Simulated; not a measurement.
ZrO: geometry relaxation

System: ZrO, SMILES [O][Zr].
Method: CCSD(T)/def2-TZVP, RHF, core potentials def2-TZVP.

The atoms were displaced at random from an optimised geometry.

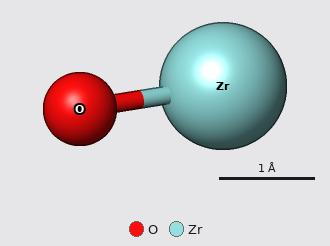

*The input geometry (ball-and-stick view, seen at a tilt). Sticks mark near contacts.*

Bond lengths as drawn: O–Zr 1.70 Å.

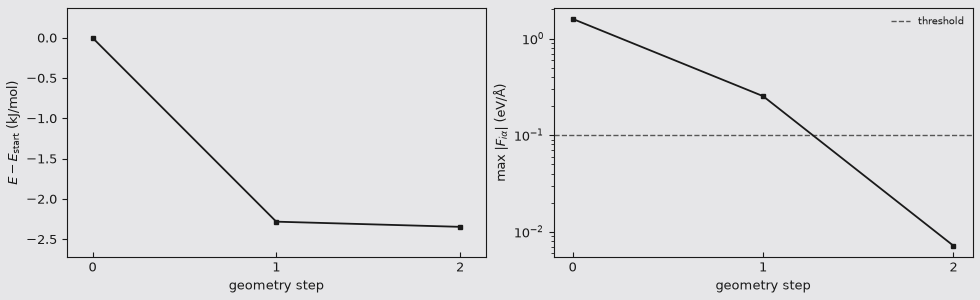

*Progress of the relaxation, step by step (the first geometry is step 0 here and step 1 in the log).*

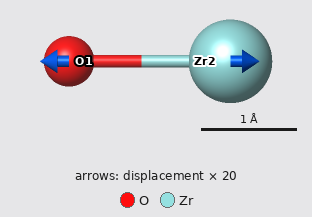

*The starting structure with the displacements as blue arrows, magnified 20 times (ball-and-stick view, seen on its broad side). The two geometries are laid on each other by the best rigid fit.*

The energy falls by 2.35 kJ/mol in 2 geometry steps. Largest force component: 1.6 eV/Å at the start, 0.0072 eV/Å at the end. The largest moves after the best rigid fit, 0.015 Å, are those of O1 and Zr2. Largest moves by element: O 0.015 Å, Zr 0.015 Å. Distances before and after: O1–Zr2 1.699 → 1.730 Å. (Atoms are counted from 1 in the order of the input.)

The input that produced these results follows, with the program's output.

Input
```yaml
crystal:
  periodic: [false, false, false]
  atoms:
    - symbol: O
      position_ang: [0.012997, 0.035627, 0.020596]
    - symbol: Zr
      position_ang: [-0.069776, -0.088277, 1.712730]
basis:
  gaussian:
    orbitals: def2-TZVP
correlation:
  method: ccsd_t
scf:
  omitted_lower_state_checks: [cluster_reference, increment]
relax:
  f_tol: 0.1
```

Run as:
```bash
dft run in.yaml --threads 1 --pin off --max-ram 3480MiB --events-out events.jsonl --progress --plain --runs-dir runs
```

What the program printed
```
The last accepted step is kept in runs//last_step.txt (removed where the run ends without a failure and the disk answers)
Functional definition: HF
  name "HF"
  exchange = exact_x
  correlation = 0
these checks for a lower state are left out or cut short: cluster_reference, increment
597 factors; integrals over basis functions are off by at most 2.6e-4 eV
mean field evaluation 1: about -3294.4843 eV, gradient 6.4e1 eV
mean field evaluation 2: about -3294.4857 eV, gradient 6.4e1 eV
mean field evaluation 4: about -3303.0743 eV, gradient 3.6e0 eV
mean field evaluation 8: about -3303.1396 eV, gradient 1.1e-1 eV
mean field evaluation 16: about -3301.0562 eV, gradient 3.7e0 eV
mean field evaluation 32: about -3302.9766 eV, gradient 2.7e0 eV
mean field -3303.13969639 eV, -121.3881448937 hartree, gradient 1.4e-6 eV, S^2 0.000000; 3 other end points of the search recorded, 0 dependent functions left out; unrestricted orbitals would lower it
1 core orbitals not correlated: weight in the atoms' cores, before any rotation towards them, 1.000 or more for the frozen orbitals, at most 0.000 for the correlated occupied ones
reference -3303.13969639 eV, -121.3881448937 hartree; 9, 9 occupied and 61, 61 virtual orbitals, 597 factors
second order -15.04308089 eV of doubles, -0.00000000 eV of singles
cycle   1  -13.50056907 eV  change     1.5e0 eV  update   2.0e-1
cycle   2  -14.25334764 eV  change   -7.5e-1 eV  update   1.3e-1
cycle   3  -14.45163926 eV  change   -2.0e-1 eV  update   3.6e-2
cycle   4  -14.42052099 eV  change    3.1e-2 eV  update   1.4e-2
cycle   5  -14.41759751 eV  change    2.9e-3 eV  update   4.8e-3
cycle   6  -14.42033576 eV  change   -2.7e-3 eV  update   2.5e-3
cycle   7  -14.41944218 eV  change    8.9e-4 eV  update   1.1e-3
cycle   8  -14.41956074 eV  change   -1.2e-4 eV  update   5.0e-4
cycle   9  -14.41974941 eV  change   -1.9e-4 eV  update   1.9e-4
cycle  10  -14.41966743 eV  change    8.2e-5 eV  update   6.6e-5
cycle  11  -14.41962312 eV  change    4.4e-5 eV  update   2.9e-5
cycle  12  -14.41964229 eV  change   -1.9e-5 eV  update   1.0e-5
cycle  13  -14.41965229 eV  change   -1.0e-5 eV  update   4.9e-6
cycle  14  -14.41964744 eV  change    4.8e-6 eV  update   2.0e-6
cycle  15  -14.41965224 eV  change   -4.8e-6 eV  update   8.5e-7
perturbative correction -0.83186033 eV, -0.0305703032 hartree
the calculation of the forces begins
relax step   1: F+E_penalty+E_count = -3318.39120895 eV  Δ(F+E_penalty+E_count) = +0.000e0 eV  max|allowed force component| = 1.599e0 eV/Å  Δτ_max = 0.0000 Å  (162 SCF iters, accepted)
these checks for a lower state are left out or cut short: starts, cluster_reference, orbital_swaps, neighbouring_geometries, increment
597 factors; integrals over basis functions are off by at most 2.9e-4 eV
mean field -3303.10607466 eV, -121.3869093180 hartree, gradient 1.9e-6 eV, S^2 0.000000; 0 other end points of the search recorded, 0 dependent functions left out; unrestricted orbitals would lower it
1 core orbitals not correlated: weight in the atoms' cores, before any rotation towards them, 1.000 or more for the frozen orbitals, at most 0.000 for the correlated occupied ones
reference -3303.10607466 eV, -121.3869093180 hartree; 9, 9 occupied and 61, 61 virtual orbitals, 597 factors
second order -15.10300628 eV of doubles, -0.00000000 eV of singles
cycle   1  -13.49469641 eV  change     1.6e0 eV  update   2.1e-1
cycle   2  -14.28132134 eV  change   -7.9e-1 eV  update   1.4e-1
cycle   3  -14.48630777 eV  change   -2.0e-1 eV  update   3.8e-2
cycle   4  -14.45520913 eV  change    3.1e-2 eV  update   1.5e-2
cycle   5  -14.45219740 eV  change    3.0e-3 eV  update   5.1e-3
cycle   6  -14.45546732 eV  change   -3.3e-3 eV  update   2.6e-3
cycle   7  -14.45442891 eV  change    1.0e-3 eV  update   1.2e-3
cycle   8  -14.45453450 eV  change   -1.1e-4 eV  update   5.4e-4
cycle   9  -14.45477329 eV  change   -2.4e-4 eV  update   2.2e-4
cycle  10  -14.45467899 eV  change    9.4e-5 eV  update   7.8e-5
cycle  11  -14.45462306 eV  change    5.6e-5 eV  update   3.5e-5
cycle  12  -14.45464063 eV  change   -1.8e-5 eV  update   1.3e-5
cycle  13  -14.45465533 eV  change   -1.5e-5 eV  update   5.7e-6
cycle  14  -14.45464827 eV  change    7.1e-6 eV  update   2.5e-6
cycle  15  -14.45465404 eV  change   -5.8e-6 eV  update   1.1e-6
perturbative correction -0.85413271 eV, -0.0313887981 hartree
the calculation of the forces begins
relax step   2: F+E_penalty+E_count = -3318.41486140 eV  Δ(F+E_penalty+E_count) = -2.365e-2 eV  max|allowed force component| = 2.534e-1 eV/Å  Δτ_max = 0.0129 Å  (39 SCF iters, accepted)
these checks for a lower state are left out or cut short: starts, cluster_reference, orbital_swaps, neighbouring_geometries, increment
597 factors; integrals over basis functions are off by at most 3.0e-4 eV
mean field -3303.09535545 eV, -121.3865153942 hartree, gradient 2.5e-6 eV, S^2 0.000000; 0 other end points of the search recorded, 0 dependent functions left out; unrestricted orbitals would lower it
1 core orbitals not correlated: weight in the atoms' cores, before any rotation towards them, 1.000 or more for the frozen orbitals, at most 0.000 for the correlated occupied ones
reference -3303.09535545 eV, -121.3865153942 hartree; 9, 9 occupied and 61, 61 virtual orbitals, 597 factors
second order -15.11488101 eV of doubles, -0.00000000 eV of singles
cycle   1  -13.49328068 eV  change     1.6e0 eV  update   2.2e-1
cycle   2  -14.28686135 eV  change   -7.9e-1 eV  update   1.5e-1
cycle   3  -14.49312730 eV  change   -2.1e-1 eV  update   3.8e-2
cycle   4  -14.46206292 eV  change    3.1e-2 eV  update   1.5e-2
cycle   5  -14.45901969 eV  change    3.0e-3 eV  update   5.1e-3
cycle   6  -14.46240401 eV  change   -3.4e-3 eV  update   2.7e-3
cycle   7  -14.46133575 eV  change    1.1e-3 eV  update   1.2e-3
cycle   8  -14.46143833 eV  change   -1.0e-4 eV  update   5.5e-4
cycle   9  -14.46168794 eV  change   -2.5e-4 eV  update   2.2e-4
cycle  10  -14.46159065 eV  change    9.7e-5 eV  update   8.1e-5
cycle  11  -14.46153293 eV  change    5.8e-5 eV  update   3.6e-5
cycle  12  -14.46154948 eV  change   -1.7e-5 eV  update   1.3e-5
cycle  13  -14.46156497 eV  change   -1.5e-5 eV  update   5.9e-6
cycle  14  -14.46155782 eV  change    7.2e-6 eV  update   2.6e-6
cycle  15  -14.46156361 eV  change   -5.8e-6 eV  update   1.1e-6
perturbative correction -0.85860572 eV, -0.0315531782 hartree
the calculation of the forces begins
relax step   3: F+E_penalty+E_count = -3318.41552478 eV  Δ(F+E_penalty+E_count) = -6.634e-4 eV  max|allowed force component| = 7.155e-3 eV/Å  Δτ_max = 0.0025 Å  (41 SCF iters, accepted)
these checks for a lower state are left out or cut short: cluster_reference, increment
597 factors; integrals over basis functions are off by at most 3.0e-4 eV
mean field evaluation 64: about -3303.0938 eV, gradient 2.7e-2 eV
mean field evaluation 96: about -3302.4856 eV, gradient 1.3e1 eV
mean field -3303.09535545 eV, -121.3865153942 hartree, gradient 2.5e-6 eV, S^2 0.000000; 4 other end points of the search recorded, 0 dependent functions left out; unrestricted orbitals would lower it
1 core orbitals not correlated: weight in the atoms' cores, before any rotation towards them, 1.000 or more for the frozen orbitals, at most 0.000 for the correlated occupied ones
reference -3303.09535545 eV, -121.3865153942 hartree; 9, 9 occupied and 61, 61 virtual orbitals, 597 factors
second order -15.11488101 eV of doubles, -0.00000000 eV of singles
cycle   1  -13.49328068 eV  change     1.6e0 eV  update   2.2e-1
cycle   2  -14.28686135 eV  change   -7.9e-1 eV  update   1.5e-1
cycle   3  -14.49312730 eV  change   -2.1e-1 eV  update   3.8e-2
cycle   4  -14.46206292 eV  change    3.1e-2 eV  update   1.5e-2
cycle   5  -14.45901969 eV  change    3.0e-3 eV  update   5.1e-3
cycle   6  -14.46240401 eV  change   -3.4e-3 eV  update   2.7e-3
cycle   7  -14.46133575 eV  change    1.1e-3 eV  update   1.2e-3
cycle   8  -14.46143834 eV  change   -1.0e-4 eV  update   5.5e-4
cycle   9  -14.46168792 eV  change   -2.5e-4 eV  update   2.2e-4
cycle  10  -14.46159068 eV  change    9.7e-5 eV  update   8.1e-5
cycle  11  -14.46153293 eV  change    5.8e-5 eV  update   3.6e-5
cycle  12  -14.46154952 eV  change   -1.7e-5 eV  update   1.3e-5
cycle  13  -14.46156503 eV  change   -1.6e-5 eV  update   5.9e-6
cycle  14  -14.46155772 eV  change    7.3e-6 eV  update   2.6e-6
cycle  15  -14.46156363 eV  change   -5.9e-6 eV  update   1.1e-6
perturbative correction -0.85860571 eV, -0.0315531779 hartree
the calculation of the forces begins
Total energy: -3318.41552478 eV, -121.9495212329 hartree
Atom 0 at     0.013750     0.036754     0.005204 Å, force     0.000350     0.000524    -0.007155 eV/Å
Atom 1 at    -0.070529    -0.089404     1.728122 Å, force    -0.000350    -0.000524     0.007155 eV/Å
Dipole moment:    -0.025845    -0.038688     0.528352 e Å
Checks for a lower state left out: cluster_reference, increment
```

Trajectory as extended XYZ (Å, eV, eV/Å), 3 frames, from step=1 to step=3
```
2
Properties=species:S:1:pos:R:3:forces:R:3 step=1 energy=-3318.39121
O     0.0130    0.0356    0.0206    0.0782   0.1171  -1.5993
Zr   -0.0698   -0.0883    1.7127   -0.0782  -0.1171   1.5993
2
Properties=species:S:1:pos:R:3:forces:R:3 step=2 energy=-3318.41486
O     0.0136    0.0366    0.0077    0.0124   0.0186  -0.2534
Zr   -0.0704   -0.0892    1.7256   -0.0124  -0.0186   0.2534
2
Properties=species:S:1:pos:R:3:forces:R:3 step=3 energy=-3318.41552
O     0.0138    0.0368    0.0052    0.0003   0.0005  -0.0072
Zr   -0.0705   -0.0894    1.7281   -0.0003  -0.0005   0.0072
```

Key numbers

| quantity | value |
| --- | --- |
| outcome | converged |
| total energy | −121.949521 hartree |
| SCF energy | −121.386515 hartree |
| MP2 energy | −121.941977 hartree |
| CCSD energy | −121.917968 hartree |
| correlation energy | −0.563006 hartree |
| (T) correction | −0.031553 hartree |
| basis functions | 71 |
| largest force | 0.007 eV/Å |
| T1 diagnostic | 0.027 |
| SCF solution under orbital rotations | stable within restricted orbitals |
| hardware | 1 thread of AMD EPYC (Zen 5), 16 GiB of memory available, shared host |
| wall time | 17 s |
| peak memory | 0.28 GiB |
